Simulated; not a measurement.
# C6H17NO3Zr (SMILES C[O][Zr]([OH])([O]C(C)C)[N](C)C): what the fields show

Input

```
crystal:
  periodic: [false, false, false]
  atoms:
    - {symbol: C, position_ang: [-1.672375, -2.990955, -1.096758]}
    - {symbol: O, position_ang: [-0.743009, -1.997824, -0.832360]}
    - {symbol: Zr, position_ang: [0.339999, -0.407800, -0.676656]}
    - {symbol: O, position_ang: [0.738433, 0.260590, -2.466687]}
    - {symbol: O, position_ang: [-0.465303, 1.002668, 0.366435]}
    - {symbol: C, position_ang: [-1.313157, 2.017034, 0.819858]}
    - {symbol: C, position_ang: [-2.751015, 1.531501, 0.821614]}
    - {symbol: C, position_ang: [-1.130787, 3.261825, -0.028249]}
    - {symbol: N, position_ang: [2.055934, -0.941144, 0.293609]}
    - {symbol: C, position_ang: [2.808822, -0.068729, 1.158266]}
    - {symbol: C, position_ang: [2.661165, -2.241884, 0.160662]}
    - {symbol: H, position_ang: [-2.632790, -2.768556, -0.617402]}
    - {symbol: H, position_ang: [-1.843992, -3.090924, -2.174912]}
    - {symbol: H, position_ang: [-1.320793, -3.957280, -0.717127]}
    - {symbol: H, position_ang: [1.345981, 0.493823, -3.162089]}
    - {symbol: H, position_ang: [-1.023821, 2.251975, 1.854674]}
    - {symbol: H, position_ang: [-3.072784, 1.302041, -0.198490]}
    - {symbol: H, position_ang: [-2.847835, 0.626977, 1.425506]}
    - {symbol: H, position_ang: [-3.420427, 2.292910, 1.229385]}
    - {symbol: H, position_ang: [-0.088108, 3.585193, -0.012658]}
    - {symbol: H, position_ang: [-1.752572, 4.080699, 0.342035]}
    - {symbol: H, position_ang: [-1.409625, 3.055711, -1.065298]}
    - {symbol: H, position_ang: [2.313055, 0.900557, 1.259890]}
    - {symbol: H, position_ang: [2.914960, -0.492461, 2.168783]}
    - {symbol: H, position_ang: [3.824310, 0.113156, 0.774076]}
    - {symbol: H, position_ang: [2.057966, -2.890109, -0.482159]}
    - {symbol: H, position_ang: [2.758880, -2.745875, 1.134463]}
    - {symbol: H, position_ang: [3.668889, -2.183108, -0.278430]}
basis:
  gaussian: {orbitals: def2-TZVPP}
hamiltonian: {xc: pbe0, dispersion: d4}
output: {orbitals: {seedname: orbitals}}
```

Run with:

```sh
dft run in.yaml --threads 11 --pin off --events-out ev --progress --plain --max-ram 174080MiB --backend cuda --devices 0, --max-vram 75GiB
```

Geometry: PBE0-D4/def2-TZVP; core potentials replace the inner electrons of Zr.

Computed with RKS PBE0-D4/def2-TZVPP.

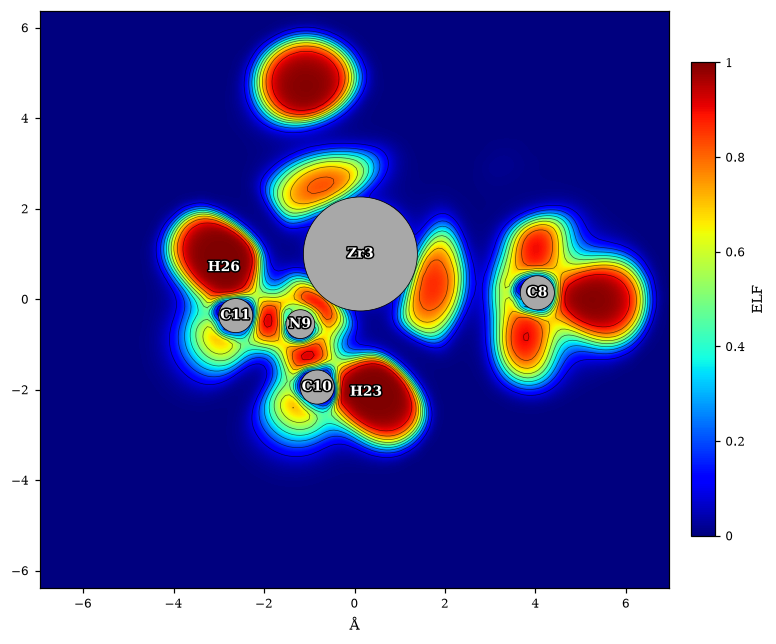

Figure 1. ELF on the plane of atoms N9, C11 and H26. Grey discs cover the atomic cores.

### What does the map show?

- The section cuts through Zr, C, N and H sites.
- C–N (1.44 Å): the ELF peaks at about 0.90 between the atoms, as expected for localised, covalent bonding.
- Zr–N (2.04 Å): the ELF peaks at about 0.90 in the valence shell of N, 0.6 Å from its nucleus, and drops to about 0.30 between the two atoms.
- C–H (1.09 Å): the ELF climbs to about 1 towards the hydrogen, as it does in any bond to H; a covalent bond by its length.

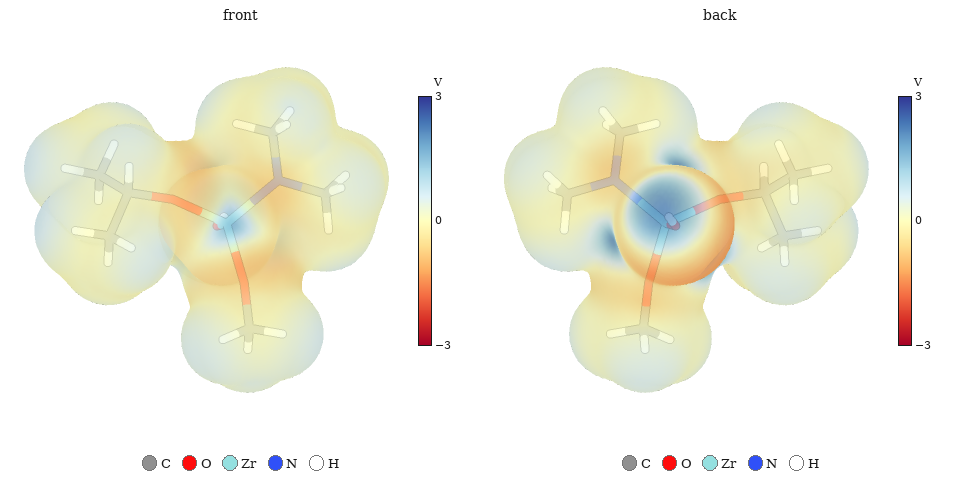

Figure 2. The molecular electrostatic potential painted on the density surface at 0.002 e/bohr³, seen from the front and from behind; red is negative and blue positive.

### Describe the electrostatic potential map.

The most negative region (about −1.3 V, or −30 kcal/mol for a unit charge) lies over O4, the most positive (about +2.0 V, or +46 kcal/mol for a unit charge) over Zr3 and H15. O4 is a likely acceptor of a hydrogen bond.

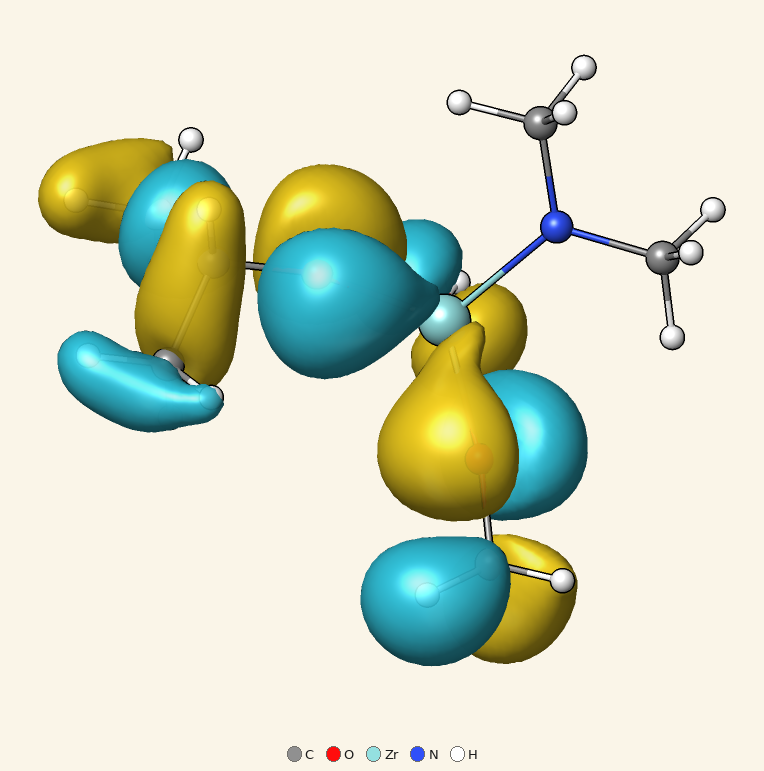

Figure 3. The HOMO−1 at ±0.06 Å⁻³ᐟ² (yellow and cyan are the two phases), seen across its widest extent.

### Where does this orbital lie, and at what energy?

Its weight (Hirshfeld) is mainly on O5 (about 30 %), O2 (about 25 %) and O4 (about 10 %). Its energy is −7.69 eV.

Cost: the PBE0-D4/def2-TZVPP single point behind this (28 atoms in its input) took 2.6 s of wall time on one NVIDIA H100 GPU, with 11 threads of AMD EPYC 7R13. The host was shared, and the program was a development build.
